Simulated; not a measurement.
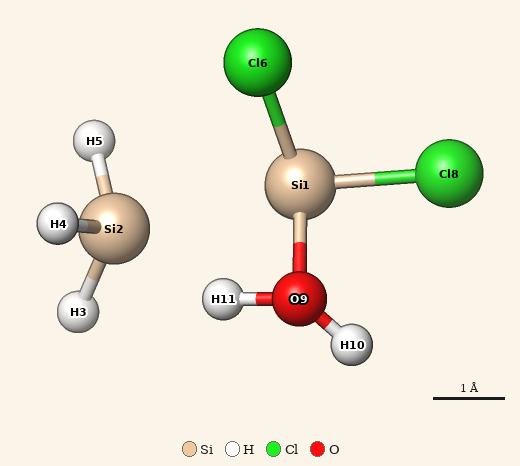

**Figure 1.** The structure as given in the input (ball-and-stick view, seen at a tilt; atoms are numbered from 1 in the order of the input).

Si₂H₅Cl₃O: molecular dynamics (part 1 of 3)

The run: molecular dynamics of Si₂H₅Cl₃O. Method and program: RKS PBE/def2-SVP.

It belongs to a series of runs on one base structure; here: dynamics from the highest image of the converged band. Figures and captions count atoms from 1; the log counts them from 0 in places.

**Input file**
```yaml
crystal:
  periodic: [false, false, false]
  atoms:
    - { symbol: Si, position_ang: [0.153557, -0.398786, -0.010538] }
    - { symbol: Si, position_ang: [0.267248, 0.093228, 2.649143] }
    - { symbol: H, position_ang: [-0.888524, -0.22297, 3.575635] }
    - { symbol: H, position_ang: [1.552227, -0.248518, 3.362134] }
    - { symbol: H, position_ang: [0.237581, 1.5754, 2.407843] }
    - { symbol: Cl, position_ang: [1.974154, 0.618154, -0.131739] }
    - { symbol: Cl, position_ang: [-1.63362, 0.694034, 0.00077] }
    - { symbol: Cl, position_ang: [0.045631, -1.14463, -1.993001] }
    - { symbol: O, position_ang: [0.128505, -2.111701, 0.655721] }
    - { symbol: H, position_ang: [-0.427124, -2.814443, 0.235553] }
    - { symbol: H, position_ang: [-0.024434, -1.519469, 1.639179] }
basis:
  gaussian: { orbitals: def2-SVP }
hamiltonian:
  xc: pbe
md:
  timestep: 0.5
  n_steps: 200
  ensemble: nve
  temperature: 300.0
  initial_velocities: maxwell_boltzmann
  seed: 2154
```

Hardware: 4 threads of Arm Neoverse V1, 24 GiB of memory available, shared host.

Command:
```bash
dft run input.yaml --threads 4 --pin off --max-ram 5120MiB --backend cpu --events-out ev --progress --plain --runs-dir out
```

**Log**
```
Engine: dft, aarch64-unknown-linux-gnu
Functional definition: PBE
  parameter kappa = 0.804
  parameter beta = 0.06672455060314922
  exchange = pbe_x(kappa = kappa, mu = beta*pi^2/3)
  correlation = pbe_c(beta = beta)
1410 factors; their error is unknown
mean field evaluation 1: about -55405.4864 eV, gradient 4.7e1 eV
mean field evaluation 2: about -55387.9714 eV, gradient 1.1e2 eV
mean field evaluation 4: about -55409.8160 eV, gradient 5.5e0 eV
mean field evaluation 8: about -55409.9088 eV, gradient 1.3e-1 eV
mean field evaluation 16: about -55409.8030 eV, gradient 3.3e-4 eV
mean field -55409.80298804 eV, -2036.2727016971 hartree, gradient 4.2e-5 eV, S^2 0.000000; 0 other end points of the search recorded, 0 dependent functions left out
the calculation of the forces begins
reference -55409.80302450 eV, -2036.2727030371 hartree; 46, 46 occupied and 83, 83 virtual orbitals, 1410 factors
md step     0: t =     0.00 fs  T =   300.0 K  F+E_penalty+E_count = -55409.80298804 eV  E_kin = 0.349002 eV  conserved = -55409.45398605 eV  (29 SCF iters)
these checks for a lower state are left out or cut short: starts, cluster_reference, orbital_swaps, neighbouring_geometries, increment
1410 factors; their error is unknown
mean field -55409.80117996 eV, -2036.2726352513 hartree, gradient 1.0e-5 eV, S^2 0.000000; 0 other end points of the search recorded, 0 dependent functions left out
the calculation of the forces begins
reference -55409.80121648 eV, -2036.2726365934 hartree; 46, 46 occupied and 83, 83 virtual orbitals, 1410 factors
md step     1: t =     0.50 fs  T =   298.5 K  F+E_penalty+E_count = -55409.80117996 eV  E_kin = 0.347223 eV  conserved = -55409.45395683 eV  (32 SCF iters)
[... from here on the SCF iterations and repeated set-up lines of each step are left out, up to the last step ...]
md step     2: t =     1.00 fs  T =   294.2 K  F+E_penalty+E_count = -55409.79612206 eV  E_kin = 0.342228 eV  conserved = -55409.45389448 eV  (32 SCF iters)
md step     3: t =     1.50 fs  T =   287.9 K  F+E_penalty+E_count = -55409.78877094 eV  E_kin = 0.334948 eV  conserved = -55409.45382281 eV  (32 SCF iters)
md step     4: t =     2.00 fs  T =   280.6 K  F+E_penalty+E_count = -55409.78024633 eV  E_kin = 0.326483 eV  conserved = -55409.45376352 eV  (32 SCF iters)
md step     5: t =     2.50 fs  T =   273.1 K  F+E_penalty+E_count = -55409.77148768 eV  E_kin = 0.317757 eV  conserved = -55409.45373067 eV  (32 SCF iters)
md step     6: t =     3.00 fs  T =   265.9 K  F+E_penalty+E_count = -55409.76302581 eV  E_kin = 0.309297 eV  conserved = -55409.45372839 eV  (32 SCF iters)
md step     7: t =     3.50 fs  T =   258.9 K  F+E_penalty+E_count = -55409.75490883 eV  E_kin = 0.301157 eV  conserved = -55409.45375226 eV  (32 SCF iters)
md step     8: t =     4.00 fs  T =   251.9 K  F+E_penalty+E_count = -55409.74677950 eV  E_kin = 0.292991 eV  conserved = -55409.45378896 eV  (32 SCF iters)
md step     9: t =     4.50 fs  T =   244.4 K  F+E_penalty+E_count = -55409.73808628 eV  E_kin = 0.284265 eV  conserved = -55409.45382091 eV  (32 SCF iters)
md step    10: t =     5.00 fs  T =   236.0 K  F+E_penalty+E_count = -55409.72836837 eV  E_kin = 0.274538 eV  conserved = -55409.45383020 eV  (32 SCF iters)
md step    11: t =     5.50 fs  T =   226.7 K  F+E_penalty+E_count = -55409.71753013 eV  E_kin = 0.263723 eV  conserved = -55409.45380760 eV  (31 SCF iters)
md step    12: t =     6.00 fs  T =   216.8 K  F+E_penalty+E_count = -55409.70598048 eV  E_kin = 0.252222 eV  conserved = -55409.45375878 eV  (31 SCF iters)
md step    13: t =     6.50 fs  T =   207.0 K  F+E_penalty+E_count = -55409.69454073 eV  E_kin = 0.240836 eV  conserved = -55409.45370452 eV  (31 SCF iters)
md step    14: t =     7.00 fs  T =   198.1 K  F+E_penalty+E_count = -55409.68412339 eV  E_kin = 0.230452 eV  conserved = -55409.45367101 eV  (30 SCF iters)
md step    15: t =     7.50 fs  T =   190.5 K  F+E_penalty+E_count = -55409.67533563 eV  E_kin = 0.221663 eV  conserved = -55409.45367282 eV  (30 SCF iters)
md step    16: t =     8.00 fs  T =   184.4 K  F+E_penalty+E_count = -55409.66825770 eV  E_kin = 0.214557 eV  conserved = -55409.45370114 eV  (30 SCF iters)
md step    17: t =     8.50 fs  T =   179.5 K  F+E_penalty+E_count = -55409.66256828 eV  E_kin = 0.208840 eV  conserved = -55409.45372842 eV  (30 SCF iters)
md step    18: t =     9.00 fs  T =   175.6 K  F+E_penalty+E_count = -55409.65795197 eV  E_kin = 0.204227 eV  conserved = -55409.45372541 eV  (29 SCF iters)
md step    19: t =     9.50 fs  T =   172.6 K  F+E_penalty+E_count = -55409.65451605 eV  E_kin = 0.200831 eV  conserved = -55409.45368489 eV  (30 SCF iters)
md step    20: t =    10.00 fs  T =   171.3 K  F+E_penalty+E_count = -55409.65290566 eV  E_kin = 0.199280 eV  conserved = -55409.45362571 eV  (30 SCF iters)
md step    21: t =    10.50 fs  T =   172.3 K  F+E_penalty+E_count = -55409.65403185 eV  E_kin = 0.200452 eV  conserved = -55409.45358013 eV  (30 SCF iters)
md step    22: t =    11.00 fs  T =   176.2 K  F+E_penalty+E_count = -55409.65859418 eV  E_kin = 0.205020 eV  conserved = -55409.45357369 eV  (30 SCF iters)
md step    23: t =    11.50 fs  T =   183.2 K  F+E_penalty+E_count = -55409.66670846 eV  E_kin = 0.213100 eV  conserved = -55409.45360877 eV  (31 SCF iters)
md step    24: t =    12.00 fs  T =   192.7 K  F+E_penalty+E_count = -55409.67786245 eV  E_kin = 0.224195 eV  conserved = -55409.45366709 eV  (30 SCF iters)
md step    25: t =    12.50 fs  T =   204.1 K  F+E_penalty+E_count = -55409.69117864 eV  E_kin = 0.237455 eV  conserved = -55409.45372349 eV  (30 SCF iters)
md step    26: t =    13.00 fs  T =   216.6 K  F+E_penalty+E_count = -55409.70579124 eV  E_kin = 0.252031 eV  conserved = -55409.45376007 eV  (30 SCF iters)
md step    27: t =    13.50 fs  T =   229.8 K  F+E_penalty+E_count = -55409.72113358 eV  E_kin = 0.267364 eV  conserved = -55409.45376984 eV  (30 SCF iters)
md step    28: t =    14.00 fs  T =   243.5 K  F+E_penalty+E_count = -55409.73705554 eV  E_kin = 0.283300 eV  conserved = -55409.45375522 eV  (30 SCF iters)
md step    29: t =    14.50 fs  T =   257.9 K  F+E_penalty+E_count = -55409.75379631 eV  E_kin = 0.300074 eV  conserved = -55409.45372258 eV  (30 SCF iters)
md step    30: t =    15.00 fs  T =   273.5 K  F+E_penalty+E_count = -55409.77188188 eV  E_kin = 0.318200 eV  conserved = -55409.45368139 eV  (30 SCF iters)
md step    31: t =    15.50 fs  T =   290.8 K  F+E_penalty+E_count = -55409.79197066 eV  E_kin = 0.338326 eV  conserved = -55409.45364497 eV  (30 SCF iters)
md step    32: t =    16.00 fs  T =   310.3 K  F+E_penalty+E_count = -55409.81463132 eV  E_kin = 0.360998 eV  conserved = -55409.45363284 eV  (31 SCF iters)
md step    33: t =    16.50 fs  T =   332.1 K  F+E_penalty+E_count = -55409.84003857 eV  E_kin = 0.386373 eV  conserved = -55409.45366567 eV  (30 SCF iters)
md step    34: t =    17.00 fs  T =   355.8 K  F+E_penalty+E_count = -55409.86766676 eV  E_kin = 0.413913 eV  conserved = -55409.45375328 eV  (30 SCF iters)
md step    35: t =    17.50 fs  T =   380.2 K  F+E_penalty+E_count = -55409.89616929 eV  E_kin = 0.442290 eV  conserved = -55409.45387958 eV  (30 SCF iters)
md step    36: t =    18.00 fs  T =   403.7 K  F+E_penalty+E_count = -55409.92365291 eV  E_kin = 0.469654 eV  conserved = -55409.45399925 eV  (30 SCF iters)
md step    37: t =    18.50 fs  T =   424.9 K  F+E_penalty+E_count = -55409.94838197 eV  E_kin = 0.494328 eV  conserved = -55409.45405426 eV  (30 SCF iters)
md step    38: t =    19.00 fs  T =   443.2 K  F+E_penalty+E_count = -55409.96963973 eV  E_kin = 0.515630 eV  conserved = -55409.45400996 eV  (28 SCF iters)
md step    39: t =    19.50 fs  T =   459.3 K  F+E_penalty+E_count = -55409.98821971 eV  E_kin = 0.534334 eV  conserved = -55409.45388565 eV  (29 SCF iters)
md step    40: t =    20.00 fs  T =   474.8 K  F+E_penalty+E_count = -55410.00610299 eV  E_kin = 0.552350 eV  conserved = -55409.45375296 eV  (29 SCF iters)
md step    41: t =    20.50 fs  T =   491.4 K  F+E_penalty+E_count = -55410.02536314 eV  E_kin = 0.571670 eV  conserved = -55409.45369298 eV  (30 SCF iters)
md step    42: t =    21.00 fs  T =   509.9 K  F+E_penalty+E_count = -55410.04694463 eV  E_kin = 0.593203 eV  conserved = -55409.45374163 eV  (30 SCF iters)
md step    43: t =    21.50 fs  T =   529.7 K  F+E_penalty+E_count = -55410.07012926 eV  E_kin = 0.616264 eV  conserved = -55409.45386558 eV  (30 SCF iters)
md step    44: t =    22.00 fs  T =   549.3 K  F+E_penalty+E_count = -55410.09301874 eV  E_kin = 0.639025 eV  conserved = -55409.45399329 eV  (30 SCF iters)
md step    45: t =    22.50 fs  T =   566.9 K  F+E_penalty+E_count = -55410.11360939 eV  E_kin = 0.659545 eV  conserved = -55409.45406447 eV  (30 SCF iters)
md step    46: t =    23.00 fs  T =   581.7 K  F+E_penalty+E_count = -55410.13073666 eV  E_kin = 0.676679 eV  conserved = -55409.45405755 eV  (30 SCF iters)
md step    47: t =    23.50 fs  T =   593.5 K  F+E_penalty+E_count = -55410.14445025 eV  E_kin = 0.690466 eV  conserved = -55409.45398450 eV  (30 SCF iters)
md step    48: t =    24.00 fs  T =   603.4 K  F+E_penalty+E_count = -55410.15584670 eV  E_kin = 0.701971 eV  conserved = -55409.45387612 eV  (29 SCF iters)
md step    49: t =    24.50 fs  T =   612.8 K  F+E_penalty+E_count = -55410.16660570 eV  E_kin = 0.712840 eV  conserved = -55409.45376537 eV  (29 SCF iters)
md step    50: t =    25.00 fs  T =   623.0 K  F+E_penalty+E_count = -55410.17845905 eV  E_kin = 0.724775 eV  conserved = -55409.45368358 eV  (29 SCF iters)
md step    51: t =    25.50 fs  T =   635.3 K  F+E_penalty+E_count = -55410.19267818 eV  E_kin = 0.739020 eV  conserved = -55409.45365868 eV  (29 SCF iters)
md step    52: t =    26.00 fs  T =   649.8 K  F+E_penalty+E_count = -55410.20962732 eV  E_kin = 0.755918 eV  conserved = -55409.45370890 eV  (29 SCF iters)
md step    53: t =    26.50 fs  T =   665.9 K  F+E_penalty+E_count = -55410.22849994 eV  E_kin = 0.774672 eV  conserved = -55409.45382823 eV  (30 SCF iters)
md step    54: t =    27.00 fs  T =   682.1 K  F+E_penalty+E_count = -55410.24745245 eV  E_kin = 0.793479 eV  conserved = -55409.45397328 eV  (29 SCF iters)
md step    55: t =    27.50 fs  T =   696.5 K  F+E_penalty+E_count = -55410.26429874 eV  E_kin = 0.810227 eV  conserved = -55409.45407126 eV  (29 SCF iters)
md step    56: t =    28.00 fs  T =   707.9 K  F+E_penalty+E_count = -55410.27762455 eV  E_kin = 0.823570 eV  conserved = -55409.45405474 eV  (29 SCF iters)
md step    57: t =    28.50 fs  T =   716.8 K  F+E_penalty+E_count = -55410.28776922 eV  E_kin = 0.833854 eV  conserved = -55409.45391568 eV  (29 SCF iters)
md step    58: t =    29.00 fs  T =   724.8 K  F+E_penalty+E_count = -55410.29691061 eV  E_kin = 0.843183 eV  conserved = -55409.45372807 eV  (28 SCF iters)
md step    59: t =    29.50 fs  T =   734.4 K  F+E_penalty+E_count = -55410.30791399 eV  E_kin = 0.854299 eV  conserved = -55409.45361465 eV  (29 SCF iters)
md step    60: t =    30.00 fs  T =   746.9 K  F+E_penalty+E_count = -55410.32250741 eV  E_kin = 0.868850 eV  conserved = -55409.45365725 eV  (29 SCF iters)
md step    61: t =    30.50 fs  T =   761.8 K  F+E_penalty+E_count = -55410.34006899 eV  E_kin = 0.886234 eV  conserved = -55409.45383510 eV  (29 SCF iters)
md step    62: t =    31.00 fs  T =   777.0 K  F+E_penalty+E_count = -55410.35793029 eV  E_kin = 0.903885 eV  conserved = -55409.45404527 eV  (29 SCF iters)
md step    63: t =    31.50 fs  T =   789.7 K  F+E_penalty+E_count = -55410.37290309 eV  E_kin = 0.918721 eV  conserved = -55409.45418182 eV  (29 SCF iters)
md step    64: t =    32.00 fs  T =   798.3 K  F+E_penalty+E_count = -55410.38288556 eV  E_kin = 0.928688 eV  conserved = -55409.45419788 eV  (29 SCF iters)
md step    65: t =    32.50 fs  T =   802.4 K  F+E_penalty+E_count = -55410.38762245 eV  E_kin = 0.933512 eV  conserved = -55409.45411001 eV  (28 SCF iters)
md step    66: t =    33.00 fs  T =   803.3 K  F+E_penalty+E_count = -55410.38849173 eV  E_kin = 0.934523 eV  conserved = -55409.45396917 eV  (29 SCF iters)
md step    67: t =    33.50 fs  T =   802.8 K  F+E_penalty+E_count = -55410.38772424 eV  E_kin = 0.933892 eV  conserved = -55409.45383187 eV  (30 SCF iters)
md step    68: t =    34.00 fs  T =   802.7 K  F+E_penalty+E_count = -55410.38750352 eV  E_kin = 0.933759 eV  conserved = -55409.45374496 eV  (29 SCF iters)
md step    69: t =    34.50 fs  T =   804.1 K  F+E_penalty+E_count = -55410.38920211 eV  E_kin = 0.935462 eV  conserved = -55409.45373999 eV  (29 SCF iters)
md step    70: t =    35.00 fs  T =   807.2 K  F+E_penalty+E_count = -55410.39286909 eV  E_kin = 0.939042 eV  conserved = -55409.45382742 eV  (29 SCF iters)
md step    71: t =    35.50 fs  T =   810.7 K  F+E_penalty+E_count = -55410.39707971 eV  E_kin = 0.943093 eV  conserved = -55409.45398702 eV  (29 SCF iters)
md step    72: t =    36.00 fs  T =   812.4 K  F+E_penalty+E_count = -55410.39929257 eV  E_kin = 0.945131 eV  conserved = -55409.45416127 eV  (29 SCF iters)
md step    73: t =    36.50 fs  T =   810.2 K  F+E_penalty+E_count = -55410.39678226 eV  E_kin = 0.942516 eV  conserved = -55409.45426614 eV  (28 SCF iters)
md step    74: t =    37.00 fs  T =   802.6 K  F+E_penalty+E_count = -55410.38794036 eV  E_kin = 0.933711 eV  conserved = -55409.45422982 eV  (28 SCF iters)
md step    75: t =    37.50 fs  T =   790.2 K  F+E_penalty+E_count = -55410.37334825 eV  E_kin = 0.919303 eV  conserved = -55409.45404501 eV  (28 SCF iters)
md step    76: t =    38.00 fs  T =   775.4 K  F+E_penalty+E_count = -55410.35584457 eV  E_kin = 0.902048 eV  conserved = -55409.45379691 eV  (29 SCF iters)
md step    77: t =    38.50 fs  T =   761.2 K  F+E_penalty+E_count = -55410.33920894 eV  E_kin = 0.885584 eV  conserved = -55409.45362522 eV  (28 SCF iters)
md step    78: t =    39.00 fs  T =   749.9 K  F+E_penalty+E_count = -55410.32606755 eV  E_kin = 0.872439 eV  conserved = -55409.45362866 eV  (29 SCF iters)
md step    79: t =    39.50 fs  T =   741.5 K  F+E_penalty+E_count = -55410.31643101 eV  E_kin = 0.862642 eV  conserved = -55409.45378874 eV  (29 SCF iters)
md step    80: t =    40.00 fs  T =   734.1 K  F+E_penalty+E_count = -55410.30794278 eV  E_kin = 0.853952 eV  conserved = -55409.45399122 eV  (29 SCF iters)
md step    81: t =    40.50 fs  T =   725.0 K  F+E_penalty+E_count = -55410.29755738 eV  E_kin = 0.843442 eV  conserved = -55409.45411565 eV  (30 SCF iters)
md step    82: t =    41.00 fs  T =   712.8 K  F+E_penalty+E_count = -55410.28336115 eV  E_kin = 0.829254 eV  conserved = -55409.45410698 eV  (30 SCF iters)
md step    83: t =    41.50 fs  T =   697.5 K  F+E_penalty+E_count = -55410.26545401 eV  E_kin = 0.811470 eV  conserved = -55409.45398440 eV  (30 SCF iters)
md step    84: t =    42.00 fs  T =   680.7 K  F+E_penalty+E_count = -55410.24570757 eV  E_kin = 0.791900 eV  conserved = -55409.45380749 eV  (29 SCF iters)
md step    85: t =    42.50 fs  T =   664.7 K  F+E_penalty+E_count = -55410.22685795 eV  E_kin = 0.773215 eV  conserved = -55409.45364278 eV  (29 SCF iters)
md step    86: t =    43.00 fs  T =   651.5 K  F+E_penalty+E_count = -55410.21145831 eV  E_kin = 0.757915 eV  conserved = -55409.45354349 eV  (29 SCF iters)
md step    87: t =    43.50 fs  T =   642.5 K  F+E_penalty+E_count = -55410.20102077 eV  E_kin = 0.747480 eV  conserved = -55409.45354123 eV  (30 SCF iters)
md step    88: t =    44.00 fs  T =   637.7 K  F+E_penalty+E_count = -55410.19551146 eV  E_kin = 0.741871 eV  conserved = -55409.45364085 eV  (29 SCF iters)
md step    89: t =    44.50 fs  T =   635.7 K  F+E_penalty+E_count = -55410.19331412 eV  E_kin = 0.739505 eV  conserved = -55409.45380886 eV  (29 SCF iters)
md step    90: t =    45.00 fs  T =   634.2 K  F+E_penalty+E_count = -55410.19178415 eV  E_kin = 0.737810 eV  conserved = -55409.45397378 eV  (29 SCF iters)
md step    91: t =    45.50 fs  T =   631.2 K  F+E_penalty+E_count = -55410.18837819 eV  E_kin = 0.734331 eV  conserved = -55409.45404675 eV  (29 SCF iters)
md step    92: t =    46.00 fs  T =   625.9 K  F+E_penalty+E_count = -55410.18203810 eV  E_kin = 0.728077 eV  conserved = -55409.45396111 eV  (29 SCF iters)
md step    93: t =    46.50 fs  T =   619.3 K  F+E_penalty+E_count = -55410.17414882 eV  E_kin = 0.720417 eV  conserved = -55409.45373225 eV  (29 SCF iters)
md step    94: t =    47.00 fs  T =   614.4 K  F+E_penalty+E_count = -55410.16823851 eV  E_kin = 0.714761 eV  conserved = -55409.45347737 eV  (29 SCF iters)
md step    95: t =    47.50 fs  T =   614.5 K  F+E_penalty+E_count = -55410.16818211 eV  E_kin = 0.714827 eV  conserved = -55409.45335510 eV  (30 SCF iters)
md step    96: t =    48.00 fs  T =   621.0 K  F+E_penalty+E_count = -55410.17584666 eV  E_kin = 0.722398 eV  conserved = -55409.45344843 eV  (30 SCF iters)
md step    97: t =    48.50 fs  T =   632.8 K  F+E_penalty+E_count = -55410.18987562 eV  E_kin = 0.736178 eV  conserved = -55409.45369726 eV  (30 SCF iters)
md step    98: t =    49.00 fs  T =   646.9 K  F+E_penalty+E_count = -55410.20657030 eV  E_kin = 0.752620 eV  conserved = -55409.45395046 eV  (29 SCF iters)
md step    99: t =    49.50 fs  T =   660.2 K  F+E_penalty+E_count = -55410.22213009 eV  E_kin = 0.768051 eV  conserved = -55409.45407950 eV  (30 SCF iters)
md step   100: t =    50.00 fs  T =   671.0 K  F+E_penalty+E_count = -55410.23460637 eV  E_kin = 0.780558 eV  conserved = -55409.45404790 eV  (30 SCF iters)
md step   101: t =    50.50 fs  T =   679.6 K  F+E_penalty+E_count = -55410.24451293 eV  E_kin = 0.790612 eV  conserved = -55409.45390128 eV  (30 SCF iters)
md step   102: t =    51.00 fs  T =   688.1 K  F+E_penalty+E_count = -55410.25416932 eV  E_kin = 0.800449 eV  conserved = -55409.45371988 eV  (28 SCF iters)
md step   103: t =    51.50 fs  T =   698.7 K  F+E_penalty+E_count = -55410.26645440 eV  E_kin = 0.812874 eV  conserved = -55409.45358046 eV  (29 SCF iters)
md step   104: t =    52.00 fs  T =   713.5 K  F+E_penalty+E_count = -55410.28358735 eV  E_kin = 0.830052 eV  conserved = -55409.45353490 eV  (28 SCF iters)
md step   105: t =    52.50 fs  T =   733.0 K  F+E_penalty+E_count = -55410.30628091 eV  E_kin = 0.852677 eV  conserved = -55409.45360401 eV  (28 SCF iters)
md step   106: t =    53.00 fs  T =   756.1 K  F+E_penalty+E_count = -55410.33340115 eV  E_kin = 0.879627 eV  conserved = -55409.45377401 eV  (28 SCF iters)
```

Timing: the PBE/def2-SVP dynamics run behind this (11 atoms in its input) took 5.4 min on 4 threads of Arm Neoverse V1. The machine was shared, and the program was a development build.
